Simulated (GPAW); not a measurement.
Solvation calculation, with input and output: SiPH3Cl (part 2 of 2)

The same run, continued: SiPH3Cl, multiplicity 2, SMILES [PH][SiH2]Cl; RPBE/dzp, UKS, scalar-relativistic datasets, continuum, electrostatics alone, water's cavity solvent dichloromethane (GPAW 26.7.0). The geometry comes from this level: GFN2-xTB.

Geometry of the input (Å):
```
P  -1.3397  -1.1649  -0.1651
Si 0.4707  0.0539  0.2839
Cl -0.0047  2.0234  0.3999
H  -1.6219  -0.4942  -1.3522
H  1.5005  -0.0612  -0.7482
H  0.9952  -0.3570  1.5817
```

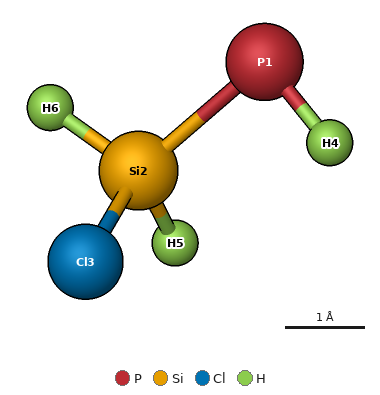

Figure 1. The structure (ball-and-stick view, seen at a tilt; atoms are numbered from 1 in the order of the input).

What the program printed, continued
```
-----------------------------------------------------------
Basic WFS set positions:             0.000     0.000   0.0% |
Basis functions set positions:       0.009     0.009   0.1% |
LCAO WFS Initialize:                 1.344     0.048   0.3% |
 Hamiltonian:                        1.296     0.002   0.0% |
  Atomic:                            0.113     0.000   0.0% |
   XC Correction:                    0.112     0.112   0.8% |
  Calculate atomic Hamiltonians:     0.002     0.002   0.0% |
  Communicate:                       0.000     0.000   0.0% |
  Hartree integrate/restrict:        0.044     0.044   0.3% |
  Initialize Hamiltonian:            0.000     0.000   0.0% |
  Poisson:                           0.195     0.016   0.1% |
   Communicate from 1D:              0.021     0.021   0.1% |
   Communicate from 2D:              0.019     0.019   0.1% |
   Communicate to 1D:                0.024     0.024   0.2% |
   Communicate to 2D:                0.020     0.020   0.1% |
   FFT 1D:                           0.029     0.029   0.2% |
   FFT 2D:                           0.067     0.067   0.5% |
  XC 3D grid:                        0.934     0.934   6.8% |--|
  vbar:                              0.007     0.007   0.0% |
P tci:                               0.004     0.004   0.0% |
SCF-cycle:                          10.206     0.008   0.1% |
 Density:                            1.217     0.000   0.0% |
  Atomic density matrices:           0.004     0.004   0.0% |
  Mix:                               0.856     0.856   6.2% |-|
  Multipole moments:                 0.001     0.001   0.0% |
  Normalize:                         0.005     0.005   0.0% |
  Pseudo density:                    0.351     0.005   0.0% |
   Calculate density matrix:         0.001     0.001   0.0% |
   Construct density:                0.345     0.345   2.5% ||
   Symmetrize density:               0.000     0.000   0.0% |
 Hamiltonian:                        8.496     0.012   0.1% |
  Atomic:                            0.791     0.004   0.0% |
   XC Correction:                    0.788     0.788   5.7% |-|
  Calculate atomic Hamiltonians:     0.011     0.011   0.1% |
  Communicate:                       0.000     0.000   0.0% |
  Hartree integrate/restrict:        0.204     0.204   1.5% ||
  Poisson:                           1.301     0.079   0.6% |
   Communicate from 1D:              0.138     0.138   1.0% |
   Communicate from 2D:              0.133     0.133   1.0% |
   Communicate to 1D:                0.138     0.138   1.0% |
   Communicate to 2D:                0.140     0.140   1.0% |
   FFT 1D:                           0.211     0.211   1.5% ||
   FFT 2D:                           0.463     0.463   3.4% ||
  XC 3D grid:                        6.133     6.133  44.5% |-----------------|
  vbar:                              0.044     0.044   0.3% |
 LCAO eigensolver:                   0.486     0.001   0.0% |
  Calculate projections:             0.001     0.001   0.0% |
  DenseAtomicCorrection:             0.002     0.002   0.0% |
  Distribute overlap matrix:         0.000     0.000   0.0% |
  Orbital Layouts:                   0.009     0.009   0.1% |
  Potential matrix:                  0.473     0.473   3.4% ||
ST tci:                              0.001     0.001   0.0% |
Set symmetry:                        0.000     0.000   0.0% |
TCI: Evaluate splines:               0.284     0.284   2.1% ||
mktci:                               0.001     0.001   0.0% |
Other:                               1.935     1.935  14.0% |-----|
-----------------------------------------------------------
Total:                                        13.784 100.0%

Memory usage: 868.23 MiB
System changes: positions, numbers, cell, pbc, initial_charges, initial_magmoms

Initialize ...

species:
  P:
    name:    Phosphorus
    Z:       15.0
    valence: 5
    core:    10
    charge:  0.0  # [|e|]
    file:    P.RPBE.gz
    compensation charges:
      type: gauss
      rc: 0.30  # [Å]
      lmax: 2
    cutoffs:
      filter: 1.69  # [Å]
      core: 1.81  # [Å]
    projectors
    | kind |    occ | energy [eV] | rcut [Å] |
    |------|--------|-------------|----------|
    |   3s |  2.000 |     -13.955 |    0.953 |
    |   3p |  3.000 |      -5.495 |    0.953 |
    |    s |        |      13.257 |    0.953 |
    |    p |        |      21.717 |    0.953 |
    |    d |        |       0.000 |    0.953 |

    LCAO basis set for P:
      Name: dzp
      File: P.dzp.basis.gz
      Number of radial functions: 5
      Number of spherical harmonics: 13
        l=0, rc=6.0938 Bohr: 3s-sz confined orbital
        l=1, rc=7.7031 Bohr: 3p-sz confined orbital
        l=0, rc=3.4375 Bohr: 3s-dz split-valence wave
        l=1, rc=4.4688 Bohr: 3p-dz split-valence wave
        l=2, rc=7.7031 Bohr: d-type Gaussian polarization
      Number of RI-basis functions 0

  Si:
    name:    Silicon
    Z:       14.0
    valence: 4
    core:    10
    charge:  0.0  # [|e|]
    file:    Si.RPBE.gz
    compensation charges:
      type: gauss
      rc: 0.33  # [Å]
      lmax: 2
    cutoffs:
      filter: 1.86  # [Å]
      core: 2.06  # [Å]
    projectors
    | kind |    occ | energy [eV] | rcut [Å] |
    |------|--------|-------------|----------|
    |   3s |  2.000 |     -10.793 |    1.058 |
    |   3p |  2.000 |      -4.075 |    1.058 |
    |    s |        |      16.418 |    1.058 |
    |    p |        |      23.136 |    1.058 |
    |    d |        |       0.000 |    1.058 |

    LCAO basis set for Si:
      Name: dzp
      File: Si.dzp.basis.gz
      Number of radial functions: 5
      Number of spherical harmonics: 13
        l=0, rc=6.8594 Bohr: 3s-sz confined orbital
        l=1, rc=9.0625 Bohr: 3p-sz confined orbital
        l=0, rc=3.8906 Bohr: 3s-dz split-valence wave
        l=1, rc=5.2344 Bohr: 3p-dz split-valence wave
        l=2, rc=9.0625 Bohr: d-type Gaussian polarization
      Number of RI-basis functions 0

  Cl:
    name:    Chlorine
    Z:       17.0
    valence: 7
    core:    10
    charge:  0.0  # [|e|]
    file:    Cl.RPBE.gz
    compensation charges:
      type: gauss
      rc: 0.25  # [Å]
      lmax: 2
    cutoffs:
      filter: 1.40  # [Å]
      core: 1.49  # [Å]
    projectors
    | kind |    occ | energy [eV] | rcut [Å] |
    |------|--------|-------------|----------|
    |   3s |  2.000 |     -20.687 |    0.794 |
    |   3p |  5.000 |      -8.572 |    0.794 |
    |    s |        |       6.524 |    0.794 |
    |    p |        |      18.639 |    0.794 |
    |    d |        |       0.000 |    0.794 |

    LCAO basis set for Cl:
      Name: dzp
      File: Cl.dzp.basis.gz
      Number of radial functions: 5
      Number of spherical harmonics: 13
        l=0, rc=5.1719 Bohr: 3s-sz confined orbital
        l=1, rc=6.2656 Bohr: 3p-sz confined orbital
        l=0, rc=2.8281 Bohr: 3s-dz split-valence wave
        l=1, rc=3.5156 Bohr: 3p-dz split-valence wave
        l=2, rc=6.2656 Bohr: d-type Gaussian polarization
      Number of RI-basis functions 0

  H:
    name:    Hydrogen
    Z:       1.0
    valence: 1
    core:    0
    charge:  0.0  # [|e|]
    file:    H.RPBE.gz
    compensation charges:
      type: gauss
      rc: 0.15  # [Å]
      lmax: 2
    cutoffs:
      filter: 0.85  # [Å]
      core: 0.53  # [Å]
    projectors
    | kind |    occ | energy [eV] | rcut [Å] |
    |------|--------|-------------|----------|
    |   1s |  1.000 |      -6.572 |    0.476 |
    |    s |        |      20.639 |    0.476 |
    |    p |        |       0.000 |    0.476 |

    LCAO basis set for H:
      Name: dzp
      File: H.dzp.basis.gz
      Number of radial functions: 3
      Number of spherical harmonics: 5
        l=0, rc=6.4219 Bohr: 1s-sz confined orbital
        l=0, rc=3.6094 Bohr: 1s-dz split-valence wave
        l=1, rc=6.4219 Bohr: p-type Gaussian polarization
      Number of RI-basis functions 0

Reference energy: -29793.165840  # eV

Spin-polarized calculation.
Initial magnetic moment: 0.999999

Convergence criteria:
 Maximum [total energy] change in last 3 cyles: 0.001 eV / valence electron
 Maximum integral of absolute [dens]ity change: 0.001 electrons / valence electron
 Maximum integral of absolute [eigenst]ate change: 1e-06 eV^2 / valence electron
 Maximum number of scf [iter]ations: 80
 (Square brackets indicate name in SCF output, whereas a 'c' in
 the SCF output indicates the quantity has converged.)

Symmetries present (total): 1

  ( 1  0  0)
  ( 0  1  0)
  ( 0  0  1)

1 k-point (Gamma)
1 k-point in the irreducible part of the Brillouin zone
       k-points in crystal coordinates                weights
   0:     0.00000000    0.00000000    0.00000000          1/1

Wave functions: LCAO
  Diagonalizer: Serial LAPACK
  Atomic Correction: dense with blas
  Data-type: float

Occupation numbers: Fixed magnetic moment: 1.000
# Zero width

Eigensolver
   LCAO using direct dense diagonalizer

Densities:
  Coarse grid: 72*72*72 grid
  Fine grid: 144*144*144 grid
  Total Charge: 0.000000

Density mixing:
  Method: fullspin
  Backend: msr1
  Linear mixing parameter: 0.05
  old densities: 10
  Width of damping distribution: 1.1
  Damping of long wavelength oscillations: 1  # (no daming)

Hamiltonian:
  XC and Coulomb potentials evaluated on a 144*144*144 grid
  Using the RPBE Exchange-Correlation functional
  Interpolation: tri-quintic (5. degree polynomial)
  Poisson solver: Jacobi weighted FD solver with dielectric and 5 multi-grid levels
    Coarsest grid: 9 x 9 x 9 points
    Stencil: Weighted Finite Difference Operator
      6*3+1=19 point O(h^6) finite-difference Laplacian
      Finite-difference x-derivative with O(h^6) error (6 points)
      Finite-difference y-derivative with O(h^6) error (6 points)
      Finite-difference z-derivative with O(h^6) error (6 points)
    Max iterations: 1000
    Tolerance: 2.000000e-10

  Solvation:
    Cavity:  EffectivePotentialCavity
      Surface Calculator: GradientSurface with 3 nn
      Volume Calculator: None
      EffectivePotentialCavity
        Potential: Power12Potential
          u0: 0.18eV
          pbc_cutoff: 1e-06
          tiny: 1e-10
        temperature: 298.15K    Dielectric:
      Type: LinearDielectric
      Solvent dielectric constant: 8.93
XC parameters: RPBE with 2 nearest neighbor stencil

Memory estimate:
  Process memory now: 868.23 MiB
  Calculator: 859.05 MiB
    Density: 160.96 MiB
      Arrays: 97.43 MiB
      Localized functions: 8.92 MiB
      Mixer: 54.61 MiB
    Hamiltonian: 684.98 MiB
      Arrays: 72.39 MiB
      XC: 0.00 MiB
      Poisson: 54.16 MiB
      vbar: 0.68 MiB
      Solvation: 557.75 MiB
    Wavefunctions: 13.11 MiB
      C [qnM]: 0.01 MiB
      S, T [2 x qmm]: 0.04 MiB
      P [aqMi]: 0.00 MiB
      BasisFunctions: 13.06 MiB
      Eigensolver: 0.00 MiB

Total number of cores used: 1

Number of atoms: 6
Number of atomic orbitals: 54
Number of bands in calculation: 15
Number of valence electrons: 19
Bands to converge: occupied

... initialized

Initializing position-dependent things.

Solvation position-dependent initialization:
  Atomic radii for Power12Potential:
    Type    Radius   No. of atoms
       H     1.090     3
      Cl     1.750     1
       P     1.800     1
      Si     2.100     1

Density initialized from atomic densities
         .-------------------------------.
        /|                               |
       / |                               |
      /  |                               |
     /   |                               |
    /    |                               |
   /     |                               |
  /      |                               |
 *       |                               |
 |       |                               |
 |       |                               |
 |       |            CH                 |
 |       |            Si                 |
 |       |       P       H               |
 |       |       H                       |
 |       |                               |
 |       .-------------------------------.
 |      /                               /
 |     /                               /
 |    /                               /
 |   /                               /
 |  /                               /
 | /                               /
 |/                               /
 *-------------------------------*

Atomic positions and initial magnetic moments

Positions:
   0 P      5.282170    5.000000    6.187070    ( 0.0000,  0.0000,  0.3333)
   1 Si     7.092570    6.218900    6.636150    ( 0.0000,  0.0000,  0.3333)
   2 Cl     6.617150    8.188320    6.752110    ( 0.0000,  0.0000,  0.3333)
   3 H      5.000000    5.670770    5.000000    ( 0.0000,  0.0000,  0.0000)
   4 H      8.122380    6.103740    5.603990    ( 0.0000,  0.0000,  0.0000)
   5 H      7.617140    5.807980    7.933880    ( 0.0000,  0.0000,  0.0000)

Unit cell:
           periodic     x           y           z      points  spacing
  1. axis:    no    13.122380    0.000000    0.000000    72     0.1823
  2. axis:    no     0.000000   13.188320    0.000000    72     0.1832
  3. axis:    no     0.000000    0.000000   12.933880    72     0.1796

  Lengths:  13.122380  13.188320  12.933880
  Angles:   90.000000  90.000000  90.000000

Effective grid spacing dv^(1/3) = 0.1817

iter:   1 00:00:23   -21.420673        c          +0.9988
iter:   2 00:00:27   -21.364072        c -0.77    +0.9988
iter:   3 00:00:32   -21.105103        c -0.79    +0.9998
iter:   4 00:00:36   -21.122672        c -1.60    +0.9999
iter:   5 00:00:40   -21.127271        c -1.94    +1.0000
iter:   6 00:00:44   -21.127301c       c -2.58    +1.0000
iter:   7 00:00:47   -21.127277c       c -3.01c   +1.0000

Converged after 7 iterations.

Dipole moment: (0.049394, -0.145586, -0.123810) |e|*Ang

Total magnetic moment: (0.000000, 0.000000, 1.000002)
Local magnetic moments:
   0 P  ( 0.000000,  0.000000,  0.337351)
   1 Si ( 0.000000,  0.000000, -0.002656)
   2 Cl ( 0.000000,  0.000000,  0.012633)
   3 H  ( 0.000000,  0.000000, -0.006596)
   4 H  ( 0.000000,  0.000000,  0.005841)
   5 H  ( 0.000000,  0.000000, -0.000526)

Energy contributions relative to reference atoms: (reference = -29793.165840)

Kinetic:        +36.732506
Potential:      -35.426460
External:        +0.000000
XC:             -22.419147
Entropy (-ST):   +0.000000
Local:           -0.014176
--------------------------
Free energy:    -21.127277
Extrapolated:   -21.127277

Solvation cavity surface area: 131.32644
Solvation cavity volume: not calculated (no calculator defined)
Spin contamination: 0.033617 electrons
                   Up                     Down
 Band  Eigenvalues  Occupancy  Eigenvalues  Occupancy
    0    -20.55802    1.00000    -20.53017    1.00000
    1    -15.71728    1.00000    -15.11052    1.00000
    2    -12.72655    1.00000    -12.58851    1.00000
    3     -9.55634    1.00000     -9.49373    1.00000
    4     -9.35426    1.00000     -9.27017    1.00000
    5     -8.62107    1.00000     -8.50928    1.00000
    6     -7.90244    1.00000     -7.74525    1.00000
    7     -7.29674    1.00000     -7.27066    1.00000
    8     -6.51553    1.00000     -6.26336    1.00000
    9     -5.81634    1.00000     -4.09867    0.00000
   10     -0.14409    0.00000     -0.01119    0.00000
   11      0.27362    0.00000      0.47865    0.00000
   12      0.79274    0.00000      1.01476    0.00000
   13      1.50715    0.00000      1.56916    0.00000
   14      1.85398    0.00000      2.02737    0.00000

Fermi levels: -5.81634, -4.09867

Electrostatic solvation energy: -1.39 kcal/mol
Dipole 0.718 D in gas, 0.948 D in solution
```

Results in brief

```csv
quantity,value
outcome,converged
energy relative to the program's reference atoms,−21.1273 eV
basis functions,54
dipole moment,0.95 D
hardware,"1 thread of Arm Neoverse V2, 24 GiB of memory available, shared host"
wall time,47 s
peak memory,1.4 GiB
```

Notes

Settings noted for this run: conv set to {"energy": 0.001, "density": 0.001, "eigenstates": 1e-06}.
